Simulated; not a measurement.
# Quasiparticle gap of MoSeS (P-3m1)

Aim: the quasiparticle gap of MoSeS (P-3m1), starting from r2SCAN.

Program: an electronic-structure code. Level of theory: r2SCAN, then G0W0 on it, plane waves, PAW. Results are calculated unless marked as measured.

## 1. Starting point

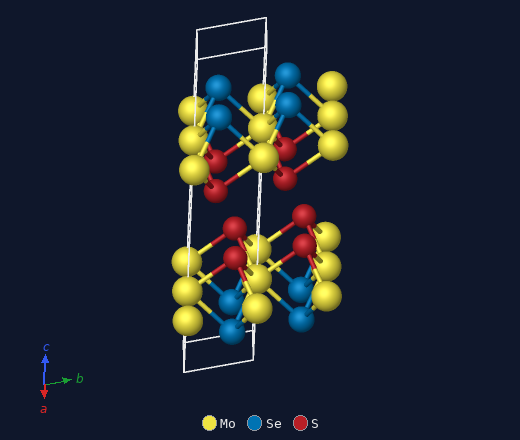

Start, viewed from a free direction; molybdenum yellow, selenium blue, sulfur red. 2×2×1 cells are drawn. Bonds to atoms that aren't drawn are left out. Some periodic images of atoms are drawn too.

The cell and positions are those that the Materials Project relaxed with its own functionals (PBE, PBE+U or r2SCAN), kept fixed.

The logs state that the PAW files were generated under PBE.

## 2. Bands along the symmetry lines

Levels along a band path and on the mesh show where this functional puts the band edges.

This step: DFT, r2SCAN, plane waves, PAW; PAW set soft_1.

File input.yaml:

```yaml
crystal:
  lattice:
    - [3.2525112014, 0.0, 0.0]
    - [-1.6262556007, 2.8167573265, 0.0]
    - [0.0, 0.0, 13.61727037]
  atoms:
    - { symbol: Mo, position: [0.0, 0.0, 0.25914775] }
    - { symbol: Mo, position: [0.0, 0.0, 0.74085225] }
    - { symbol: Se, position: [0.66666667, 0.33333333, 0.86488755] }
    - { symbol: Se, position: [0.33333333, 0.66666667, 0.13511245] }
    - { symbol: S, position: [0.33333333, 0.66666667, 0.3705878] }
    - { symbol: S, position: [0.66666667, 0.33333333, 0.6294122] }
kpoints:
  mp_grid: { grid: [12, 12, 2] }
  band_path:
    path:
      - [[0.0, 0.0, 0.0], [0.5, 0.0, 0.0], [0.33333333, 0.33333333, 0.0], [0.0, 0.0, 0.0], [0.0, 0.0, 0.5], [0.5, 0.0, 0.5], [0.33333333, 0.33333333, 0.5], [0.0, 0.0, 0.5]]
      - [[0.5, 0.0, 0.5], [0.5, 0.0, 0.0]]
      - [[0.33333333, 0.33333333, 0.5], [0.33333333, 0.33333333, 0.0]]
    npoints: 10
hamiltonian:
  xc: r2scan
  pseudopotentials: { kind: paw, paw: { folder: soft_1 } }
scf:
  occupations: { method: fermi_dirac, width: 0.02 }
  n_extra_bands: 6
output:
  eigenvalues: true
  forces: true
  stress: true
  write_density: true
  write_potential: true
  elf: true
  volumetric_format: npy
```

The run is started by

```sh
> dft run input.yaml --threads 4 --pin off --max-ram 138240MiB --backend cuda --events-out ev --progress --plain --runs-dir out --devices 1 --max-vram 26GiB
```

Numbers of over 12 decimals in the logs are rounded to 6 here.

What it wrote:

```text
scf.n_extra_bands = 6 over 36 filled bands (N_el = 72.0): the run solves 42 bands
GPUs: using 1 of 1 available (devices: 1).
Engine: dft, x86_64-unknown-linux-gnu
Pseudopotentials: kind: paw
Pseudopotential: Mo, paw, valence charge 14, recommended cutoff 500 eV (meta_gga), soft_1/Mo.paw
Pseudopotential: Se, paw, valence charge 16, recommended cutoff 500 eV (meta_gga), soft_1/Se.paw
Pseudopotential: S, paw, valence charge 6, recommended cutoff 500 eV (meta_gga), soft_1/S.paw
Functional definition: r2SCAN
  parameter k0 = 0.174
  parameter k1 = 0.065
  parameter a1 = 4.9479
  exchange = r2scan_x(k0 = k0, k1 = k1, a1 = a1)
  correlation = r2scan_c
device memory: the entry about to start is reckoned to put 4.5 GiB on a device that reports 35.8 GiB free (of which the cap on the GPU budget leaves the run 26.0 GiB)
GPU FFT provider: cuFFT
GPU libraries: cuBLAS 13.8.2, cuFFT 12.4.0, cuSOLVER 12.3.4
Crystal: 6 atoms, lattice volume = 124.755 Å³
Basis set: ecut = 500 eV, 3151 PW (Γ), exchange–correlation on 96×96×400 points (64 copies of the dense FFT grid, shifted against one another)
Bands: 42, of which v1, the nominal top of the filled ones, is band 36 counted from 1 (35 counted from 0)
Symmetry: 12 space group operations
Space group: P-3m1 (ITA 164), of the structure as read, at distance tolerance 5.0e-5 Å
k-points: 38 of 288
Non-local potential: Mo, projectors of the file, l = 0: 3, l = 1: 2, l = 2: 2, l = 3: 1
Non-local potential: Se, projectors of the file, l = 0: 2, l = 1: 2, l = 2: 3, l = 3: 1
Non-local potential: S, projectors of the file, l = 0: 2, l = 1: 2, l = 2: 1
PAW form: soft (Blöchl's): semilocal exchange-correlation on the pseudo side does not see the compensation charge
PAW frozen core: Mo, regenerated for the run's functional (the file was generated under x = pbe(κ = 0.804, μ = 0.219515), c = pbe(β = 0.066725))
PAW frozen core: Se, regenerated for the run's functional (the file was generated under x = pbe(κ = 0.804, μ = 0.219515), c = pbe(β = 0.066725))
PAW frozen core: S, regenerated for the run's functional (the file was generated under x = pbe(κ = 0.804, μ = 0.219515), c = pbe(β = 0.066725))
PAW one-centre angular grid: Mo, 590 points (default); XC on 160 Gauss nodes
PAW one-centre angular grid: Se, 590 points (default); XC on 160 Gauss nodes
PAW one-centre angular grid: S, 302 points (default); XC on 160 Gauss nodes
Initial density: superposition of atomic densities (chi_scale 0.1, normalization cell, long waves kept (reshape's long-wave potential 0.43 eV rms))
Initial wavefunctions: pseudopotential atomic-orbital guess
GPU buffer pool allocated for 57600 grid points (all kernels)
GPU transforms: local potential and band sums: pruned to the plane-wave sphere, on 24×24×100
Functional: x = r2scan, c = r2scan; τ floored in thin density (d = 2e-4 eV/Å³)
SCF iter   1: F=—  HF=-22709.603596 eV  |F-HF|=—  |Δ(HF+E_count)|=         —  Δρ=5.07e-2  dr2=8.80e0  dr2_τ=1.63e-1  ethr=3.10e-3  ⟨swp⟩=9.0  Hψ=6697  notcnv=0
preconditioner: auto → Resta (q_TF=auto, 2.489 Å⁻¹)  ε∞=6.9  [insulator: Δε(μ)=0.953 eV  Ē_g=8.182 eV  σ=0.020 eV  W_gap=1.00  n_scr=40 (ndim 8)  ℏωp=19.9 eV  f_vac=0.084  D(μ)=0.00/eV (n_scr^D=0)  ε∞_Penn≈6.9]
SCF iter   2: F=—  HF=-22708.463956 eV  |F-HF|=—  |Δ(HF+E_count)|=    1.14e0  Δρ=2.53e-2  dr2=1.43e0  dr2_τ=7.44e-2  ethr=3.10e-3  ⟨swp⟩=3.1  Hψ=2886  notcnv=0  defer=19
SCF iter   3: F=—  HF=-22708.274952 eV  |F-HF|=—  |Δ(HF+E_count)|=   1.89e-1  Δρ=1.15e-2  dr2=2.35e-1  dr2_τ=1.01e-2  ethr=1.99e-3  ⟨swp⟩=2.5  Hψ=2325  notcnv=0  defer=19
SCF iter   4: F=—  HF=-22708.263746 eV  |F-HF|=—  |Δ(HF+E_count)|=   1.12e-2  Δρ=3.25e-3  dr2=3.86e-2  dr2_τ=2.21e-3  ethr=3.26e-4  ⟨swp⟩=3.2  Hψ=2815  notcnv=0  defer=19
SCF iter   5: F=—  HF=-22708.262180 eV  |F-HF|=—  |Δ(HF+E_count)|=   1.57e-3  Δρ=1.86e-3  dr2=8.75e-3  dr2_τ=6.92e-4  ethr=5.35e-5  ⟨swp⟩=3.2  Hψ=2432  notcnv=0  defer=38
SCF iter   6: F=—  HF=-22708.262528 eV  |F-HF|=—  |Δ(HF+E_count)|=   3.48e-4  Δρ=5.68e-4  dr2=1.09e-3  dr2_τ=4.71e-5  ethr=1.22e-5  ⟨swp⟩=2.2  Hψ=2355  notcnv=0  defer=38
SCF iter   7: F=—  HF=-22708.262528 eV  |F-HF|=—  |Δ(HF+E_count)|=   4.48e-7  Δρ=2.56e-4  dr2=1.33e-4  dr2_τ=4.06e-6  ethr=1.52e-6  ⟨swp⟩=2.0  Hψ=2850  notcnv=0  defer=38
SCF iter   8: F=—  HF=-22708.262504 eV  |F-HF|=—  |Δ(HF+E_count)|=   2.48e-5  Δρ=7.91e-5  dr2=1.33e-5  dr2_τ=3.45e-7  ethr=1.85e-7  ⟨swp⟩=2.0  Hψ=2839  notcnv=0  defer=38
SCF iter   9: F=—  HF=-22708.262587 eV  |F-HF|=—  |Δ(HF+E_count)|=   8.34e-5  Δρ=2.11e-5  dr2=7.82e-7  dr2_τ=1.83e-8  ethr=1.84e-8  ⟨swp⟩=2.0  Hψ=2259  notcnv=0  defer=38
SCF iter  10: F=-22708.262588 eV  HF=-22708.262588 eV  |F-HF|=1.75e-8  |Δ(HF+E_count)|=   6.79e-7  Δρ=5.26e-6  dr2=2.75e-8  dr2_τ=7.65e-10  ethr=1.39e-10  ⟨swp⟩=17.6  Hψ=17768  notcnv=0
SCF 1 converged in 10 iterations: F = -22708.262588 eV  dr2 = 2.75e-8
  greatest PAW one-centre occupation: 1.000 electrons in one spin orbital (limit 2), on the Se atom at site 2 (counted from 0), in its partial waves of l = 2
device memory: the entry about to start is reckoned to put 6.7 GiB on a device that reports 35.7 GiB free (of which the cap on the GPU budget leaves the run 26.0 GiB)
NSCF: frozen V_eff on 93 k-points, pencils in batches of 32, up to order 188
SCF converged after 10 iterations
Free energy (F): -22708.262588 eV
Harris-Foulkes:  -22708.262588 eV  (|F-HF|=1.75e-8)
Internal energy: -22708.262588 eV  (E = F + TS)
E sigma→0 (E₀):  -22708.262588 eV
Fermi energy:    10.442469 eV
--- Per-component energies (eV) ---
  E_band       = -1159.873564
  E_kinetic    = 1275.596232
  E_local      = -11355.297633  (includes V_loc(G=0)·N_el)
  E_nonlocal   = -344.221610
  E_hartree    = 5409.392515
  E_xc         = -672.148774
  E_vxc        = -864.188008  (∫ρ·V_xc dr)
  E_paw        = -11973.498310  (= ΣΔE_a)
  E_vpaw       = -741.374605  (= ΣTr[D̂ρ^β])
  E_aug_tail   = 0.000029  (compensation charges beyond the density's cutoff)
  E_vtau       = 50.829751  (kinetic-family band-sum trace: ∫τ·v_τ [+ j·A + Jᵃ·Aᵃ] dr)
  E_ewald      = -5043.893581
  E_core_change = -4.191456  (= ΣΔE_core)
  E_smearing   = -0.000000  (= −TS)
  E_closure    = -0.000000  (closes the sum)
  Σ components = -22708.262588   (vs F -22708.262588, Δ=0.00e0)
--- Forces (eV/Å), atoms counted from 1 ---
  atom   1  Mo    -0.00000000     0.00000000    -0.04694320
  atom   2  Mo     0.00000000    -0.00000000     0.04694320
  atom   3  Se    -0.00000000     0.00000000    -0.04083203
  atom   4  Se    -0.00000000    -0.00000000     0.04083203
  atom   5  S      0.00000000    -0.00000000     0.02478788
  atom   6  S      0.00000000     0.00000000    -0.02478788
  max |Σ_I F_I| component: 6.94e-18 eV/Å
--- Stress (GPa, compression-positive) ---
       -0.088835       0.000000       0.000000
       -0.000000      -0.088835      -0.000000
        0.000000      -0.000000      -0.119374
  P = ⅓ Tr σ = -0.0990 GPa (-0.990 kbar)
--- Band table (eV; the first three rows and the last of 38) ---
  k-point 0: bands = [... 32 lower, 8.0624, 8.2135, 9.1142, 9.9081, 12.3469, 12.3469, 12.4052, 12.4052, ... 2 higher]
  k-point 1: bands = [... 32 lower, 8.0621, 8.0621, 9.4133, 9.8180, 12.3598, 12.3598, 12.3890, 12.3890, ... 2 higher]
  k-point 2: bands = [... 32 lower, 8.0555, 8.5649, 9.1133, 9.7830, 12.1931, 12.2420, 12.3070, 12.4433, ... 2 higher]
  k-point 37: bands = [... 32 lower, 7.1824, 7.1824, 9.3844, 9.3844, 11.0131, 11.0275, 12.3675, 12.3675, ... 2 higher]
```

Elapsed: 7.7 s, on 1 × NVIDIA H100 80GB HBM3 (shared by 3 runs) with 4 threads of AMD EPYC 7R13 (Zen 3), shared host; peak memory 1.2 GiB; 10 s of CPU time.

The column dr2 measures how far the density is from self-consistency, as an energy; F and HF (Harris–Foulkes) agree once it is small.

Numbers from this step:

```yaml
pressure: -0.09901 GPa
filled_bands: 36
gap: 1.104 eV
valence_top_at: Γ
conduction_bottom_at: K
least_direct_gap: 1.629 eV
```

Over mesh and path the gap is 1.104 eV, from k = Γ to k = (0.333, 0.333, 0.000). The least direct gap found is 1.629 eV, at k = (0.333, 0.333, 0.500).

The electronic bands at the labelled points (eV, zero at the top of the highest nominally filled band):

| point | band 33 | band 34 | band 35 | band 36 | band 37 | band 38 | band 39 | band 40 |
| --- | --- | --- | --- | --- | --- | --- | --- | --- |
| Γ | -1.85 | -1.69 | -0.79 | 0.00 | 2.44 | 2.44 | 2.50 | 2.50 |
| M | -1.45 | -1.38 | -1.25 | -1.03 | 1.67 | 1.69 | 2.11 | 2.12 |
| K | -2.73 | -2.73 | -0.53 | -0.53 | 1.10 | 1.12 | 2.56 | 2.56 |
| Γ | -1.85 | -1.69 | -0.79 | 0.00 | 2.44 | 2.44 | 2.50 | 2.50 |
| A | -1.85 | -1.85 | -0.49 | -0.09 | 2.45 | 2.45 | 2.48 | 2.48 |
| L | -1.42 | -1.41 | -1.17 | -1.07 | 1.68 | 1.68 | 2.08 | 2.15 |
| H | -2.73 | -2.73 | -0.52 | -0.52 | 1.10 | 1.12 | 2.46 | 2.46 |
| A | -1.85 | -1.85 | -0.49 | -0.09 | 2.45 | 2.45 | 2.48 | 2.48 |
| jump to L | -1.42 | -1.41 | -1.17 | -1.07 | 1.68 | 1.68 | 2.08 | 2.15 |
| M | -1.45 | -1.38 | -1.25 | -1.03 | 1.67 | 1.69 | 2.11 | 2.12 |
| jump to H | -2.73 | -2.73 | -0.52 | -0.52 | 1.10 | 1.12 | 2.46 | 2.46 |
| K | -2.73 | -2.73 | -0.53 | -0.53 | 1.10 | 1.12 | 2.56 | 2.56 |

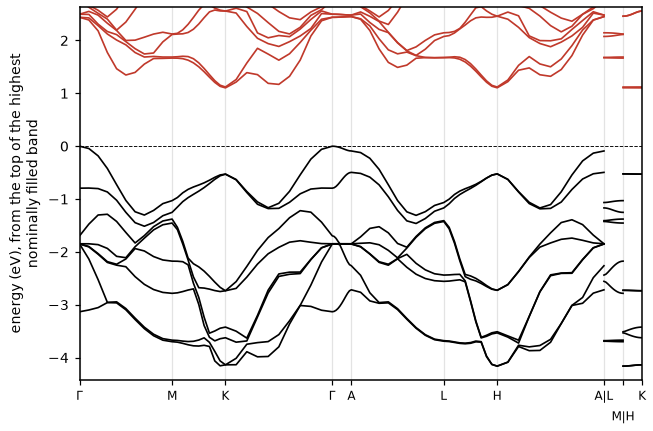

Electronic bands along the path; lines of filled and empty bands in two colours.

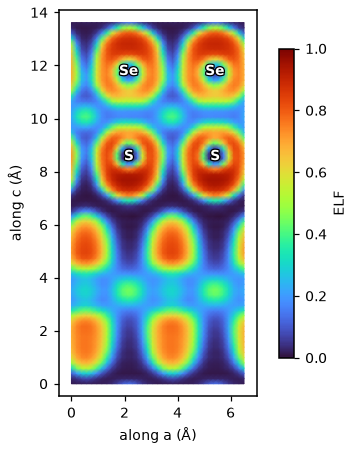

ELF in the ac plane at fractional y = 0.333, with atoms of Se and S within 0.2 Å of it. It is the smooth field of the valence electrons, not physical close to the nuclei.

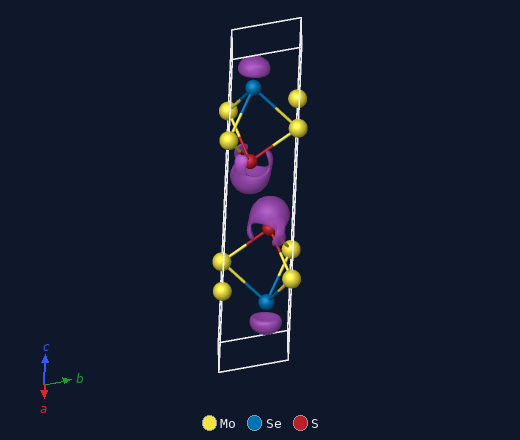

Surface of ELF = 0.85. Bonds to atoms that aren't drawn are left out.

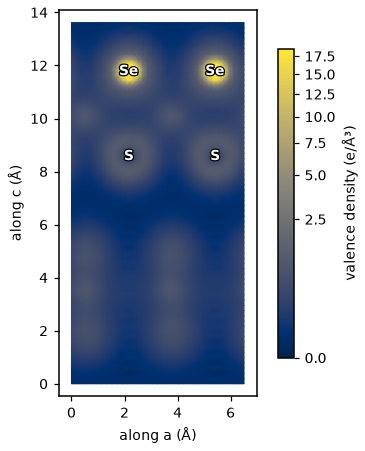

Valence density in the ac plane at fractional y = 0.333, with atoms of Se and S within 0.2 Å of it. It is the smooth field of the valence electrons, not physical close to the nuclei. The colour scale is stretched toward low values.

[end of part 1 of 2]

[Paths, hosts, dates, memory and timing lines, banners, echoed tables and standing remarks are left out of the program output.]

[Logs are printed without paths, hosts, clocks, repeated set-up lines and the standing remarks that a program may print on its own settings, such as how far it seeks lower states.]

[Runs of the session that timed out or met a known fault of the program may be left out.]

[Cells called generated may have been cut or substituted from an entry of the Crystallography Open Database or the Materials Project.]

[Hosts, paths, dates, database ids (printed as entryN), source tags and the programs' standing remarks are cut or masked in the printed files.]

[Where an RPA ε∞ is given, it is that of the G0W0 mesh and is not shown converged in it. Names of k-points follow the symmetry that the program found, which can be lower than the space group named. Band edges on a path are those of the sampled points; other points can move an edge, and change direct to indirect where valleys lie close.]

[Hybrid gaps are those of their k-mesh and are not shown converged in it.]
